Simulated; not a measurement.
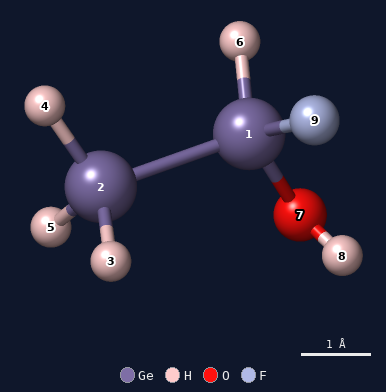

Ge₂H₅OF, before the relaxation. Style: ball-and-stick. Shown at a tilt.

The run prepares the start of a later molecular dynamics calculation, from a guessed geometry.

Level of theory: RKS PBE0-D4/def2-SVP.

Input file:
```yaml
crystal:
  periodic: [false, false, false]
  atoms:
    - { symbol: Ge, position_ang: [0.0, 0.0, 0.0] }
    - { symbol: Ge, position_ang: [0.0, 0.0, 2.4] }
    - { symbol: H, position_ang: [-1.3958, -0.4318, 2.9174] }
    - { symbol: H, position_ang: [1.0719, -0.9929, 2.9174] }
    - { symbol: H, position_ang: [0.324, 1.4247, 2.9174] }
    - { symbol: H, position_ang: [1.4616, 0.0, -0.5162] }
    - { symbol: O, position_ang: [-0.8337, 1.4443, -0.5894] }
    - { symbol: H, position_ang: [-1.7915, 1.2136, -0.8118] }
    - { symbol: F, position_ang: [-0.7913, -1.3709, -0.5594] }
basis:
  gaussian: { orbitals: def2-SVP }
hamiltonian:
  xc: pbe0
  dispersion: d4
relax:
  f_tol: 0.02
  max_steps: 40
output:
  orbitals: {}
```

Command:
```bash
dft run input.yaml --threads 2 --pin off --max-ram 3072MiB --backend cpu --events-out ev --progress --plain --runs-dir out
```

### Predict the outcome.

After 10 accepted moves (11 points after the start) the energy has fallen by 4.99 kcal/mol. The largest force component goes from 2.1 to 0.016 eV/Å. The line search rejected the trial step at point 6 of the run, counted from 0. The largest move after the best rigid fit is that of H8, 0.39 Å. By element the largest moves are H 0.39 Å, F 0.32 Å, O 0.27 Å, Ge 0.11 Å. Among the contacts that change: Ge1–F9 1.679 → 1.750 Å, O7–H8 1.010 → 0.964 Å, Ge1–Ge2 2.400 → 2.424 Å, Ge1–H6 1.550 → 1.534 Å. Bond angles that change, for instance: Ge2–Ge1–H6 109.5° → 119.1°, H6–Ge1–O7 109.5° → 104.8°, Ge2–Ge1–F9 109.5° → 105.3°. Among other motions, groups turn about Ge1–O7 by about 40°, Ge1–Ge2 by about 20°. The run took 40 s on 2 threads of Arm Neoverse V2, with other jobs on the host, peak memory 0.31 GiB.

Final geometry:

```xyz
9

Ge    0.1006    0.0336   -0.0255
Ge   -0.0245    0.0155    2.3953
H    -1.4982   -0.1373    2.8112
H     0.7935   -1.1571    2.9599
H     0.5226    1.3416    2.9527
H     1.4639    0.2309   -0.7009
O    -0.9472    1.2595   -0.7532
H    -1.8550    1.2262   -0.4319
F    -0.5104   -1.5259   -0.5321
```

The end point in the same view:

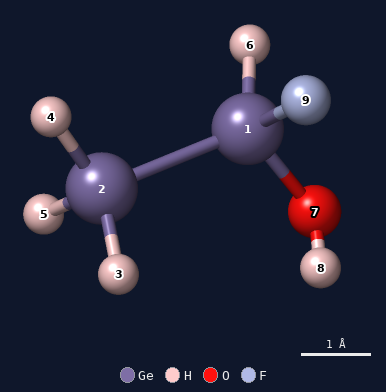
